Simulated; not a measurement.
# CH4AlF: vertical energies of changing the electron count, by script

Aim: vertical energies of changing the electron count, for CH4AlF, run from a script. SMILES: F[CH2][AlH2].

Computed with an electronic-structure code, driven from Python. Level of theory: r2SCAN/def2-SVPD.

## (1) Starting point

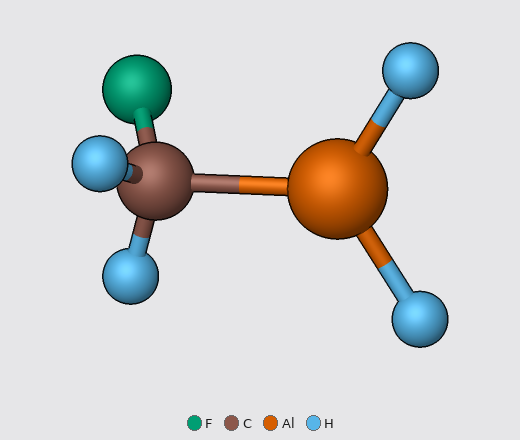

The starting structure, viewed from a chosen angle; fluorine teal, carbon brown, aluminium orange, hydrogen blue.

The script holds or builds the structure itself.

## (2) Script

File ip_ch4alf.py:

```python
# -*- coding: utf-8 -*-
'''Removing and adding an electron on CH4AlF at fixed geometry.'''

import dft as az
from ase import Atoms


def energy_of(molecule, charge=0, unpaired=0):
    calc = molecule.calculation().basis(gaussian='def2-SVPD').functional('r2SCAN')
    if charge:
        calc = calc.charge(charge)
    if unpaired:
        calc = calc.spin('collinear', total=unpaired)
    report = calc.run(threads=1, pin='off').report
    if report['published_state_doubts']:
        print('  doubts:', report['published_state_doubts'])
    return report['free_energy_ev']

atoms = Atoms(['F', 'C', 'Al', 'H', 'H', 'H', 'H'], positions=[
    (-1.3605, 0.3752, -1.1465),
    (-0.6698, -0.4821, -0.419),
    (0.7671, 0.4881, 0.508),
    (-0.1568, -1.2334, -1.0972),
    (-1.3187, -0.9811, 0.3107),
    (0.451, 1.6642, 1.5591),
    (2.3489, 0.101, 0.2392),
])
ch4alf = az.Crystal.molecule_from_ase(atoms)

# total-energy differences at one geometry
parent = energy_of(ch4alf, 0, 0)
cation = energy_of(ch4alf, 1, 1)
print(f'E(N)   = {parent:.5f} eV')
print(f'E(N-1) = {cation:.5f} eV  (1 unpaired)')
print(f'vertical ionisation energy {cation - parent:.3f} eV')
anion = energy_of(ch4alf, -1, 1)
print(f'E(N+1) = {anion:.5f} eV  (1 unpaired)')
print(f'vertical electron affinity {parent - anion:.3f} eV' + ('' if anion < parent else ' (unbound in this basis)'))
print(f'fundamental gap IP - EA = {cation + anion - 2 * parent:.3f} eV')
```

## (3) Running it

Launch:

```bash
$ python ip_ch4alf.py
```

The program printed:

```text
E(N)   = -10407.25644 eV
E(N-1) = -10397.52176 eV  (1 unpaired)
vertical ionisation energy 9.735 eV
E(N+1) = -10407.48495 eV  (1 unpaired)
vertical electron affinity 0.229 eV
fundamental gap IP - EA = 9.506 eV
```

Run time: 20 s. Hardware: 1 thread of Arm Neoverse V2, shared host; peak memory 0.3 GiB.

## (4) The engine's runs

One row for each of the 3 runs:

```tsv
run	system	unpaired or total moment	energy (eV)	<S²>	SCF cycles	CPU time (s)
1	CH4AlF	not set	-10407.2564	0.00	15	2.8
2	CH4AlF, charge +1	1	-10397.5218	0.76	42	10
3	CH4AlF, charge -1	1	-10407.4849	0.76	18	6.9
```

Totals carry meaning only in balanced differences at one level of theory.

## (5) Results

```
                  quantity     value
vertical ionisation energy  9.735 eV
vertical electron affinity  0.229 eV
             runs compared         3
```

**Reading.** The ionisation energy is a difference of two total energies at the neutral geometry. The anion lies below the neutral molecule at this geometry. At this unrelaxed geometry removing an electron costs 9.73 eV and adding one releases 0.23 eV. The geometry is a force-field or estimated start, not a minimum of this method, and the basis set is short of its limit. All parts are taken at fixed geometry, without zero-point energy. At an unrelaxed start these energies can be a whole eV from those at the minimum, and a small affinity can change sign.
